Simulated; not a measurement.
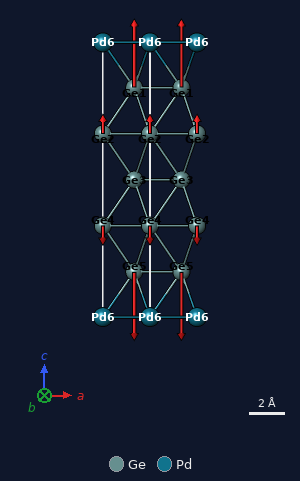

A relaxation of solid Ge5Pd (a generated structure, set up in P-6m2) (coarse preliminary run). The starting structure is drawn; red arrows show the displacements (the part carried along by the change of the cell is left out), magnified 10 times.

Style: ball-and-stick. Shown: the cell of the calculation, repeated 2 × 1 × 1 with one cell outlined, along the b axis.

These are results of DFT PBE, scalar-relativistic, plane waves, PAW, not measurements.

Input file:
```yaml
crystal:
  lattice:
    - [3.17079628, 0.0, 0.0]
    - [-1.58539814, 2.74599013, 0.0]
    - [0.0, 0.0, 16.02295517]
  atoms:
    - { symbol: Ge, position: [0.66666667, 0.33333333, 0.834952] }
    - { symbol: Ge, position: [0.0, 0.0, 0.66732103] }
    - { symbol: Ge, position: [0.66666667, 0.33333333, 0.5] }
    - { symbol: Ge, position: [0.0, 0.0, 0.33267897] }
    - { symbol: Ge, position: [0.66666667, 0.33333333, 0.165048] }
    - { symbol: Pd, position: [0.0, 0.0, 0.0] }
basis:
  ecutwfc: 420
kpoints:
  mp_grid: { grid: [6, 6, 1] }
hamiltonian:
  xc: pbe
scf:
  occupations: { method: gaussian, width: 0.1 }
  lower_state_search: "off"
output:
  forces: true
  stress: true
  eigenvalues: true
relax:
  adjacent_minimum: "off"
  f_tol: 0.04
  max_steps: 70
  cell: { stress_tol: 0.4 }
```

Run as
```bash
dft run input.yaml --threads 1 --pin off --max-ram 2560MiB --backend cpu --events-out ev --progress --plain --runs-dir out
```

**Which element moves most?**

Germanium: up to 0.41 Å, against 0.00 Å for palladium.

**What did the optimiser do to the structure, and how much energy did it gain?**

The energy falls by 313 meV per atom in 6 accepted moves (9 points after the start). The largest force component goes from 0.84 to 0.018 eV/Å. The pressure goes from −10.41 to 0.05 GPa. The line search rejected the trial steps at points 5, 7 of the run, counted from 0. The SCF was repeated once at an unchanged geometry on a basis and grid sized afresh for the cell, which shifted the energy by 0.9 meV per atom at most. The largest moves relative to the cell, 0.41 Å, are those of Ge1 and Ge5. Ge1 goes along +c. Pd stays in place. Cell: a = b 3.171 → 2.864 Å (−9.7 %), c 16.023 → 15.979 Å (−0.3 %). Volume −18.6 %. Near-neighbour distances that change, for instance: Ge1–Pd6 3.216 → 2.777 Å, Ge1–Ge1 3.171 → 2.864 Å, Pd6–Pd6 3.171 → 2.864 Å, Ge1–Ge2 3.250 → 3.396 Å. Bond angles that change, for instance: Pd6–Ge1–Pd6 59.1° → 62.1°. The space group stays P-6m2 (No. 187). The run took 53 s on 1 thread of Arm Neoverse V1, with other jobs on the host, peak memory 0.38 GiB.
